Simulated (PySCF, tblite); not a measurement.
# C₁₀H₁₁Cl₃N₂OTi, an adsorbate on a surface model (graphene edge): infrared bands, NMR shifts, interaction energy, core binding energies and electronic excitations, part 4 of 4

tblite 0.8.0 and PySCF 2.14.0. Atoms count from 0, parts from 1.

## Step 7: Excited states and response: CAM-B3LYP/def2-SVP

What the job is given:

```
{"job": {"kind": "uv", "xc": "CAM-B3LYP", "basis": "def2-SVP", "nstates": 6, "ntriplets": 2, "ip": false}, "charge": 0, "multiplicity": 1, "parts": [{"atoms": "0-21", "charge": 0, "multiplicity": 1}, {"atoms": "22-27", "charge": 0, "multiplicity": 1}]}
C      2.231178    -0.154691    -1.364658
C      0.963049     0.283762    -1.776866
C     -0.133469     0.052928    -0.991743
C      0.000083    -0.618957     0.241839
C      1.276936    -1.078850     0.655120
C      2.383238    -0.825456    -0.183356
C      1.403501    -1.756002     1.886835
C      0.311384    -1.961955     2.683703
C     -0.954766    -1.503940     2.298265
C     -1.119640    -0.837716     1.103052
O     -2.315981    -0.366314     0.738338
Ti    -2.843269     1.212807     0.371473
Cl    -4.446590     1.849375     1.697420
Cl    -2.946895     2.429777    -1.436558
Cl    -1.269244     2.330726     1.367258
H      3.086933     0.041160    -1.993216
H      0.857825     0.804700    -2.716678
H     -1.128984     0.377775    -1.316186
H      3.357979    -1.167783     0.132302
H      2.379919    -2.100817     2.192153
H      0.414145    -2.474139     3.628531
H     -1.814365    -1.645300     2.939994
N     -4.496724     0.056609    -0.681704
N     -5.141372    -0.912728     0.200038
H     -4.242220    -0.454695    -1.537699
H     -5.223485     0.731201    -0.952522
H     -5.512762    -0.381059     0.992456
H     -4.403399    -1.518668     0.568964
```

Method: TDDFT CAM-B3LYP/def2-SVP, vertical, gas phase, core orbitals frozen in the response.

The program printed:

```text
coarse grid: 120816 points
cycle   1  E = -2801.2167354822  dE =  3.355e+00  |g| = 1.065e+00  |ddm| = 7.124e+00
cycle   2  E = -2796.0663096311  dE =  5.150e+00  |g| = 5.736e+00  |ddm| = 4.028e+00
cycle   3  E = -2801.4448107422  dE = -5.379e+00  |g| = 6.530e-01  |ddm| = 2.887e+00
cycle   4  E = -2801.5096161443  dE = -6.481e-02  |g| = 2.551e-01  |ddm| = 6.266e-01
cycle   5  E = -2801.5251836568  dE = -1.557e-02  |g| = 4.876e-02  |ddm| = 2.926e-01
cycle   6  E = -2801.5255680788  dE = -3.844e-04  |g| = 2.872e-02  |ddm| = 8.799e-02
cycle   7  E = -2801.5257551742  dE = -1.871e-04  |g| = 7.918e-03  |ddm| = 4.040e-02
cycle   8  E = -2801.5257728640  dE = -1.769e-05  |g| = 2.318e-03  |ddm| = 1.191e-02
cycle   9  E = -2801.5257746797  dE = -1.816e-06  |g| = 7.668e-04  |ddm| = 3.609e-03
final grid: 252856 points
cycle  10  E = -2801.5257589337  dE = -3.323e-07  |g| = 8.976e-04  |ddm| = 4.704e-03
cycle  11  E = -2801.5257585789  dE =  3.549e-07  |g| = 1.553e-03  |ddm| = 2.565e-03
cycle  12  E = -2801.5257591516  dE = -5.727e-07  |g| = 3.338e-04  |ddm| = 1.749e-03
cycle  13  E = -2801.5257591821  dE = -3.048e-08  |g| = 7.024e-05  |ddm| = 4.071e-04
cycle  14  E = -2801.5257591860  dE = -3.915e-09  |g| = 4.044e-05  |ddm| = 2.057e-04
cycle  15  E = -2801.5257591867  dE = -7.585e-10  |g| = 1.028e-05  |ddm| = 8.415e-05
converged SCF energy = -2801.5257591867

Static polarisability (au): isotropic 186.554, principal 116.868 211.044 231.750

Singlet excitations
state   eV       nm        f      main configurations
  1   3.2696    379.2   0.00754   H->L 0.91
  2   3.5132    352.9   0.04344   H->L+1 0.89
  3   3.7604    329.7   0.00414   H-2->L 0.91
  4   4.0314    307.5   0.00671   H-2->L+1 0.90
  5   4.1390    299.6   0.01590   H->L+2 0.89
  6   4.1800    296.6   0.00072   H-4->L 0.58, H-5->L 0.28

Triplet excitations (Tamm-Dancoff, eV): 2.8708 3.2392

== part 1 alone, relaxed ==
coarse grid: 100688 points
cycle   1  E = -2689.4678617803  dE =  3.208e+00  |g| = 1.041e+00  |ddm| = 6.696e+00
cycle   2  E = -2684.3072463957  dE =  5.161e+00  |g| = 5.636e+00  |ddm| = 3.814e+00
cycle   3  E = -2689.6867543774  dE = -5.380e+00  |g| = 6.520e-01  |ddm| = 2.740e+00
cycle   4  E = -2689.7547791699  dE = -6.802e-02  |g| = 2.350e-01  |ddm| = 5.615e-01
cycle   5  E = -2689.7683146095  dE = -1.354e-02  |g| = 4.699e-02  |ddm| = 2.372e-01
cycle   6  E = -2689.7686737342  dE = -3.591e-04  |g| = 2.669e-02  |ddm| = 7.797e-02
cycle   7  E = -2689.7688261627  dE = -1.524e-04  |g| = 8.846e-03  |ddm| = 3.818e-02
cycle   8  E = -2689.7688479268  dE = -2.176e-05  |g| = 2.393e-03  |ddm| = 1.196e-02
cycle   9  E = -2689.7688496391  dE = -1.712e-06  |g| = 8.467e-04  |ddm| = 3.022e-03
final grid: 209384 points
cycle  10  E = -2689.7688113658  dE =  3.730e-08  |g| = 1.338e-03  |ddm| = 3.785e-03
cycle  11  E = -2689.7688098151  dE =  1.551e-06  |g| = 2.870e-03  |ddm| = 3.792e-03
cycle  12  E = -2689.7688118154  dE = -2.000e-06  |g| = 3.245e-04  |ddm| = 2.660e-03
cycle  13  E = -2689.7688118443  dE = -2.885e-08  |g| = 5.242e-05  |ddm| = 3.621e-04
cycle  14  E = -2689.7688118469  dE = -2.634e-09  |g| = 3.808e-05  |ddm| = 1.648e-04
cycle  15  E = -2689.7688118475  dE = -6.012e-10  |g| = 6.511e-06  |ddm| = 7.049e-05
converged SCF energy = -2689.7688118475

Static polarisability (au): isotropic 168.878, principal 97.325 194.790 214.518

Singlet excitations
state   eV       nm        f      main configurations
  1   3.4344    361.0   0.00433   H->L 0.77, H->L+1 0.16
  2   3.5527    349.0   0.02845   H->L+1 0.76, H->L 0.17
  3   4.1836    296.4   0.07227   H->L+2 0.81, H->L+3 0.11
  4   4.3347    286.0   0.09594   H->L+3 0.80, H->L+2 0.11
  5   4.5204    274.3   0.03657   H->L+4 0.91
  6   4.5720    271.2   0.00076   H->L+6 0.40, H-1->L+2 0.17, H-1->L 0.12

Triplet excitations (Tamm-Dancoff, eV): 2.8678 3.3665

== part 2 alone, relaxed ==
coarse grid: 4608 points
cycle   1  E = -111.6923488949  dE =  4.315e-02  |g| = 3.059e-01  |ddm| = 2.216e+00
cycle   2  E = -111.7032010315  dE = -1.085e-02  |g| = 2.304e-01  |ddm| = 4.406e-01
cycle   3  E = -111.7140375757  dE = -1.084e-02  |g| = 3.871e-02  |ddm| = 1.894e-01
cycle   4  E = -111.7143464298  dE = -3.089e-04  |g| = 4.141e-03  |ddm| = 3.021e-02
cycle   5  E = -111.7143516933  dE = -5.263e-06  |g| = 6.158e-04  |ddm| = 6.595e-03
final grid: 43472 points
cycle   6  E = -111.7238290063  dE = -8.994e-06  |g| = 3.209e-03  |ddm| = 7.097e-03
cycle   7  E = -111.7238291855  dE = -1.793e-07  |g| = 3.142e-03  |ddm| = 4.777e-03
cycle   8  E = -111.7238312865  dE = -2.101e-06  |g| = 9.666e-05  |ddm| = 2.335e-03
cycle   9  E = -111.7238312900  dE = -3.471e-09  |g| = 2.500e-05  |ddm| = 1.485e-04
cycle  10  E = -111.7238312903  dE = -2.881e-10  |g| = 7.127e-06  |ddm| = 5.896e-05
converged SCF energy = -111.7238312903

Static polarisability (au): isotropic 15.094, principal 13.074 13.638 18.571

Singlet excitations
state   eV       nm        f      main configurations
  1   6.6284    187.0   0.01211   H->L 0.96
  2   7.0713    175.3   0.00820   H-1->L 0.81, H->L+1 0.18
  3   7.7742    159.5   0.01188   H->L+1 0.80, H-1->L 0.18
  4   8.2783    149.8   0.03787   H-1->L+1 0.95
  5   8.7738    141.3   0.01710   H->L+2 0.79, H-1->L+3 0.20
  6   8.8042    140.8   0.02240   H->L+3 0.73, H-1->L+2 0.24

Triplet excitations (Tamm-Dancoff, eV): 6.1656 6.5673
```

Run time: 7.2 min. Hardware: 1 thread of Arm Neoverse V2, shared host; peak memory 2.5 GiB.

The orbitals next to the gap, with their largest atomic shares:

```
orbital     eV                          atoms
 HOMO−3  -9.25    Cl14 20 %, C2 13 %, C5 12 %
 HOMO−2  -8.63   N23 56 %, N22 20 %, Cl13 8 %
 HOMO−1  -8.46      C3 19 %, C4 17 %, C0 16 %
   HOMO  -7.39      C6 19 %, C9 16 %, C5 12 %
   LUMO  -1.59  Ti11 82 %, Cl14 7 %, Cl12 5 %
 LUMO+1  -1.33  Ti11 79 %, Cl14 5 %, Cl13 4 %
 LUMO+2  -0.72  Ti11 73 %, Cl12 9 %, Cl13 6 %
```

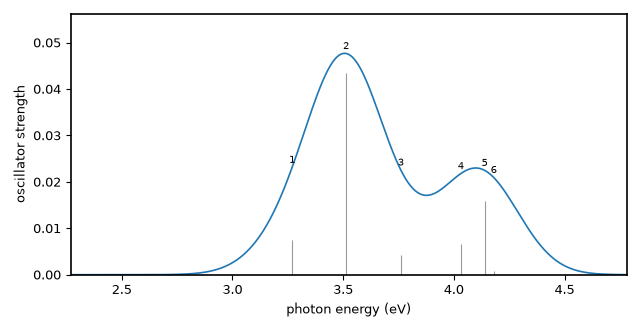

Absorption spectrum from the 6 singlet states computed; above the last one it falls off for lack of states. Lines are broadened to a width of 0.40 eV (Gaussian).

Ground-state properties from the same run:

```
           property  computed
  dipole moment (D)      4.06
polarisability (Å³)     27.64
 HOMO–LUMO gap (eV)      5.80
      −ε(HOMO) (eV)      7.39
```

Against the parts alone, each relaxed by itself:

```
part  S1 alone (eV)      f  α alone (Å³)
   1           3.43  0.004         25.03
   2           6.63  0.012          2.24
```

## Step 8: NMR shieldings: BP86/6-31G

Settings changed since step 7:

```diff
@@ -1,2 +1,2 @@
-{"job": {"kind": "uv", "xc": "CAM-B3LYP", "basis": "def2-SVP", "nstates": 6, "ntriplets": 2, "ip": false}, "charge": 0, "multiplicity": 1, "parts": [{"atoms": "0-21", "charge": 0, "multiplicity": 1}, {"atoms": "22-27", "charge": 0, "multiplicity": 1}]}
+{"job": {"kind": "nmr", "xc": "BP86", "basis": "6-31G", "pop": false}, "charge": 0, "multiplicity": 1, "parts": [{"atoms": "0-21", "charge": 0, "multiplicity": 1}, {"atoms": "22-27", "charge": 0, "multiplicity": 1}]}
 C      2.231178    -0.154691    -1.364658
```

Level: GIAO BP86/6-31G NMR shielding, non-relativistic, gas phase.

The program printed:

```text
coarse grid: 120816 points
cycle   1  E = -2802.4126155785  dE =  2.665e+00  |g| = 1.042e+00  |ddm| = 5.998e+00
cycle   2  E = -2787.2147351648  dE =  1.520e+01  |g| = 8.198e+00  |ddm| = 4.868e+00
cycle   3  E = -2802.3278050856  dE = -1.511e+01  |g| = 1.289e+00  |ddm| = 4.384e+00
cycle   4  E = -2802.5726781515  dE = -2.449e-01  |g| = 6.515e-01  |ddm| = 1.584e+00
cycle   5  E = -2802.6738721939  dE = -1.012e-01  |g| = 1.319e-01  |ddm| = 6.657e-01
cycle   6  E = -2802.6747536394  dE = -8.814e-04  |g| = 1.267e-01  |ddm| = 2.878e-01
cycle   7  E = -2802.6791151886  dE = -4.362e-03  |g| = 2.696e-02  |ddm| = 1.410e-01
cycle   8  E = -2802.6793082006  dE = -1.930e-04  |g| = 7.282e-03  |ddm| = 3.538e-02
cycle   9  E = -2802.6793194797  dE = -1.128e-05  |g| = 3.992e-03  |ddm| = 1.119e-02
cycle  10  E = -2802.6793231194  dE = -3.640e-06  |g| = 1.313e-03  |ddm| = 5.602e-03
final grid: 252856 points
cycle  11  E = -2802.6792447940  dE =  6.965e-06  |g| = 5.386e-03  |ddm| = 9.762e-03
cycle  12  E = -2802.6790633040  dE =  1.815e-04  |g| = 2.647e-02  |ddm| = 2.941e-02
cycle  13  E = -2802.6792491033  dE = -1.858e-04  |g| = 3.436e-03  |ddm| = 2.469e-02
cycle  14  E = -2802.6792527642  dE = -3.661e-06  |g| = 3.922e-04  |ddm| = 4.485e-03
cycle  15  E = -2802.6792528359  dE = -7.178e-08  |g| = 1.039e-04  |ddm| = 4.832e-04
cycle  16  E = -2802.6792528386  dE = -2.694e-09  |g| = 3.074e-05  |ddm| = 1.326e-04
cycle  17  E = -2802.6792528388  dE = -2.074e-10  |g| = 1.335e-05  |ddm| = 3.929e-05
converged SCF energy = -2802.6792528388

GIAO shielding tensors (ppm)
atom      isotropic    diamagn.    paramagn.     s11        s22        s33       span
  0 C       77.287     260.302    -183.015    -13.397     60.751    184.507    197.904
  1 C       77.340     260.122    -182.782    -12.059     58.166    185.915    197.974
  2 C       80.564     267.146    -186.582     -4.483     65.494    180.679    185.162
  3 C       77.227     258.956    -181.729      8.987     30.644    192.050    183.063
  4 C       71.435     255.804    -184.369      5.849     13.888    194.568    188.719
  5 C       75.095     261.794    -186.699     -9.239     64.133    170.390    179.629
  6 C       77.754     262.129    -184.374     -4.145     66.762    170.646    174.792
  7 C       79.616     260.508    -180.892     -8.922     65.788    181.982    190.903
  8 C       94.271     260.463    -166.193     39.603     69.348    173.860    134.257
  9 C       34.182     258.995    -224.812    -31.657     24.703    109.500    141.157
 10 O      -91.890     409.815    -501.705   -342.227   -118.839    185.397    527.624
 11 Ti    -543.087    1612.153   -2155.239   -683.877   -520.241   -425.141    258.736
 12 Cl     276.562    1150.018    -873.457   -122.060    152.392    799.353    921.413
 13 Cl     277.110    1150.311    -873.201    -14.499    129.468    716.361    730.860
 14 Cl     154.034    1150.517    -996.482   -263.405    -58.110    783.618   1047.024
 15 H       25.387      28.430      -3.043     21.518     26.557     28.086      6.569
 16 H       25.366      31.013      -5.647     21.236     26.141     28.722      7.486
 17 H       25.073      36.157     -11.084     19.823     26.449     28.947      9.124
 18 H       25.213      29.281      -4.067     20.749     25.901     28.990      8.241
 19 H       25.447      29.060      -3.614     21.094     26.300     28.946      7.852
 20 H       25.559      26.420      -0.861     21.468     26.967     28.240      6.772
 21 H       26.080      30.124      -4.044     21.876     27.497     28.867      6.991
 22 N      170.390     311.872    -141.482    152.066    152.425    206.679     54.613
 23 N      158.260     325.548    -167.288    108.432    148.889    217.460    109.028
 24 H       29.656      28.582       1.075     24.624     28.598     35.747     11.123
 25 H       29.814      33.737      -3.923     23.951     29.494     35.999     12.048
 26 H       29.147      33.448      -4.301     24.736     28.649     34.057      9.320
 27 H       29.098      28.467       0.631     23.881     28.579     34.832     10.952

== part 1 alone, relaxed ==
coarse grid: 100688 points
cycle   1  E = -2690.5807304731  dE =  2.519e+00  |g| = 9.986e-01  |ddm| = 5.583e+00
cycle   2  E = -2675.5093736545  dE =  1.507e+01  |g| = 7.956e+00  |ddm| = 4.697e+00
cycle   3  E = -2690.4930110798  dE = -1.498e+01  |g| = 1.261e+00  |ddm| = 4.191e+00
cycle   4  E = -2690.7665707801  dE = -2.736e-01  |g| = 4.517e-01  |ddm| = 1.396e+00
cycle   5  E = -2690.8173371653  dE = -5.077e-02  |g| = 1.295e-01  |ddm| = 5.397e-01
cycle   6  E = -2690.8174139955  dE = -7.683e-05  |g| = 1.326e-01  |ddm| = 2.586e-01
cycle   7  E = -2690.8219893934  dE = -4.575e-03  |g| = 3.528e-02  |ddm| = 1.378e-01
cycle   8  E = -2690.8223446633  dE = -3.553e-04  |g| = 8.171e-03  |ddm| = 4.487e-02
cycle   9  E = -2690.8223587372  dE = -1.407e-05  |g| = 4.334e-03  |ddm| = 1.118e-02
cycle  10  E = -2690.8223629267  dE = -4.190e-06  |g| = 1.400e-03  |ddm| = 5.623e-03
final grid: 209384 points
cycle  11  E = -2690.8223265429  dE =  5.347e-06  |g| = 4.565e-03  |ddm| = 8.430e-03
cycle  12  E = -2690.8222368159  dE =  8.973e-05  |g| = 1.858e-02  |ddm| = 2.323e-02
cycle  13  E = -2690.8223271513  dE = -9.034e-05  |g| = 4.446e-03  |ddm| = 1.831e-02
cycle  14  E = -2690.8223327054  dE = -5.554e-06  |g| = 3.656e-04  |ddm| = 4.838e-03
cycle  15  E = -2690.8223327376  dE = -3.223e-08  |g| = 1.298e-04  |ddm| = 4.845e-04
cycle  16  E = -2690.8223327421  dE = -4.492e-09  |g| = 2.669e-05  |ddm| = 1.596e-04
cycle  17  E = -2690.8223327423  dE = -1.855e-10  |g| = 8.233e-06  |ddm| = 3.604e-05
converged SCF energy = -2690.8223327423

GIAO shielding tensors (ppm)
atom      isotropic    diamagn.    paramagn.     s11        s22        s33       span
  0 C       76.717     259.874    -183.158    -14.406     59.657    184.898    199.304
  1 C       77.983     259.391    -181.408     -7.895     56.017    185.828    193.723
  2 C       77.970     267.768    -189.798     -5.997     61.785    178.121    184.118
  3 C       77.265     258.952    -181.688     11.663     30.469    189.662    178.000
  4 C       71.155     256.343    -185.188      5.452     14.114    193.900    188.448
  5 C       74.851     262.038    -187.187     -9.891     63.656    170.788    180.680
  6 C       76.265     262.433    -186.167     -7.059     64.809    171.046    178.105
  7 C       78.740     260.914    -182.174    -10.612     64.422    182.411    193.022
  8 C       91.513     260.532    -169.019     33.028     65.529    175.984    142.956
  9 C       42.414     258.769    -216.355    -25.610     47.335    105.517    131.127
 10 O      -96.865     408.886    -505.752   -372.823   -124.959    207.187    580.009
 11 Ti    -479.374    1614.183   -2093.557   -598.480   -491.046   -348.596    249.883
 12 Cl     172.177    1147.919    -975.742   -376.332     78.330    814.532   1190.864
 13 Cl     206.571    1148.497    -941.926   -287.157    136.326    770.544   1057.701
 14 Cl     142.725    1149.315   -1006.590   -242.800   -155.976    826.950   1069.750
 15 H       25.348      27.590      -2.241     21.579     26.357     28.110      6.531
 16 H       25.383      29.571      -4.188     21.336     26.313     28.501      7.164
 17 H       25.344      35.351     -10.007     20.308     26.570     29.155      8.847
 18 H       25.210      29.575      -4.365     20.841     25.766     29.023      8.182
 19 H       25.385      29.751      -4.366     21.178     25.943     29.033      7.856
 20 H       25.500      27.588      -2.088     21.619     26.663     28.219      6.600
 21 H       25.929      30.309      -4.380     22.008     27.482     28.298      6.290

== part 2 alone, relaxed ==
coarse grid: 4608 points
cycle   1  E = -111.8041108279  dE =  1.258e-01  |g| = 3.948e-01  |ddm| = 2.072e+00
cycle   2  E = -111.7528618119  dE =  5.125e-02  |g| = 6.291e-01  |ddm| = 1.044e+00
cycle   3  E = -111.8438589152  dE = -9.100e-02  |g| = 1.522e-02  |ddm| = 5.820e-01
cycle   4  E = -111.8439493722  dE = -9.046e-05  |g| = 2.031e-03  |ddm| = 4.697e-02
cycle   5  E = -111.8439504645  dE = -1.092e-06  |g| = 3.605e-04  |ddm| = 3.120e-03
final grid: 43472 points
cycle   6  E = -111.8183921099  dE = -4.575e-06  |g| = 6.803e-03  |ddm| = 1.091e-02
cycle   7  E = -111.8183755149  dE =  1.660e-05  |g| = 1.093e-02  |ddm| = 1.495e-02
cycle   8  E = -111.8184025951  dE = -2.708e-05  |g| = 7.944e-05  |ddm| = 9.226e-03
cycle   9  E = -111.8184025967  dE = -1.597e-09  |g| = 4.808e-05  |ddm| = 1.600e-04
cycle  10  E = -111.8184025971  dE = -4.664e-10  |g| = 9.688e-06  |ddm| = 3.968e-05
converged SCF energy = -111.8184025971

GIAO shielding tensors (ppm)
atom      isotropic    diamagn.    paramagn.     s11        s22        s33       span
  0 N      196.613     313.522    -116.910    160.840    180.199    248.799     87.959
  1 N      196.621     313.528    -116.908    160.879    180.165    248.819     87.940
  2 H       30.298      29.918       0.380     24.121     28.629     38.144     14.023
  3 H       30.848      30.182       0.666     23.643     30.175     38.726     15.082
  4 H       30.845      30.182       0.663     23.636     30.177     38.723     15.086
  5 H       30.294      29.915       0.379     24.116     28.627     38.138     14.021
```

Run time: 3.8 min. Hardware: 1 thread of Arm Neoverse V2, shared host; peak memory 1.6 GiB.

In short: δ C9 162.8, C4 125.5, C5 121.9, C3 119.7, H17 7.90, H18 7.76 ppm.

## Step 9: Side by side: NMR shifts

Shifts (ppm) of some atoms, chosen among heavy atoms and hydrogens apart, with basis size and wall time:

```
          run     C0     C7     C2   H17   H25    O10    N22  functions     time
PBE0/pcSseg-1  132.7  130.4  129.3  8.69  3.69  471.6  106.6        393  7.1 min
   BP86/6-31G  119.7  117.3  116.4  7.90  3.16  408.8   89.6        205  3.8 min
```

## Step 10: What came out

What follows sums up all 4 parts.

```
                                                     quantity                                                                     value
                                    binding energy (GFN2-xTB)                                                           -30.38 kcal/mol
                    strongest single infrared mode (GFN2-xTB)                                                                 1023 cm⁻¹
                  $^{13}$C shifts against TMS (PBE0/pcSseg-1)  175.6, 138.3, 134.5, 132.7, 132.1, 131.1, 130.4, 130.1, 129.3, 112.9 ppm
                   $^{1}$H shifts against TMS (PBE0/pcSseg-1)      8.69, 8.20, 8.01, 7.93, 7.90, 7.80, 7.28, 4.28, 4.06, 3.73, 3.69 ppm
                  $^{17}$O shifts against H2O (PBE0/pcSseg-1)                                                                 471.6 ppm
                 $^{35}$Cl shifts against HCl (PBE0/pcSseg-1)                                                         844, 687, 668 ppm
                  $^{15}$N shifts against NH3 (PBE0/pcSseg-1)                                                          106.6, 102.3 ppm
                             shieldings of Ti (PBE0/pcSseg-1)                                                           Ti11 -637.5 ppm
                              largest proton shift on binding                                                            H26, +1.69 ppm
      interaction energy, counterpoise (PBE0-D3(BJ)/def2-SVP)                                                           -29.14 kcal/mol
                                          superposition error                                                             6.76 kcal/mol
                            binding energy (with deformation)                                                           -18.83 kcal/mol
              ΔG of binding, 298 K, 1 atm (xTB thermal terms)                                                             -6.2 kcal/mol
                             N1s binding energies, SCAN/pcX-2                                                 N22 407.06, N23 406.24 eV
Cl2p binding energies, SCAN/pcX-2 (standing for 1 of 3 atoms)                                                            Cl12 205.41 eV
                          lowest singlet (CAM-B3LYP/def2-SVP)                                               3.27 eV (379 nm), f = 0.008
                     brightest single state of those computed                                               state 2, 3.51 eV, f = 0.043
                                               lowest triplet                                                                   2.87 eV
                                    range of the shift of O10                                                        408.8 to 471.6 ppm
```

On relaxing, metal atoms bound new neighbours (Ti11–N22). At its xTB geometry the search ends with the contact Ti11···N22 (bond, 2.28 Å); 4 starts can't prove it the lowest minimum. Further contacts there: H26···Cl12 (hydrogen bond, 2.57 Å). No mode is imaginary at GFN2-xTB; the softest lies at 24 cm⁻¹. At PBE0/pcSseg-1: The largest span, 1205 ppm, is at Cl14, where the paramagnetic term is -1046 ppm. NICS(1)zz of -29 ppm above the planar ring from C0 marks a diatropic (aromatic) ring current. On binding (GIAO PBE0/pcSseg-1 NMR shielding, non-relativistic, gas phase), H26 moves most among the protons, 1.69 ppm downfield. With harmonic xTB thermal terms the free energy of binding in the gas phase is about -6.2 kcal/mol; soft modes make that rough. The geometry is that of tight binding, not a minimum at this level, so the binding values are rough. Tight-binding geometries are rough for metal atoms; that holds for every run here that uses one unrelaxed. A capped cluster stands for the solid here, so long-range fields and strain are missing, and bands or shifts of the capping hydrogens have no counterpart in it.
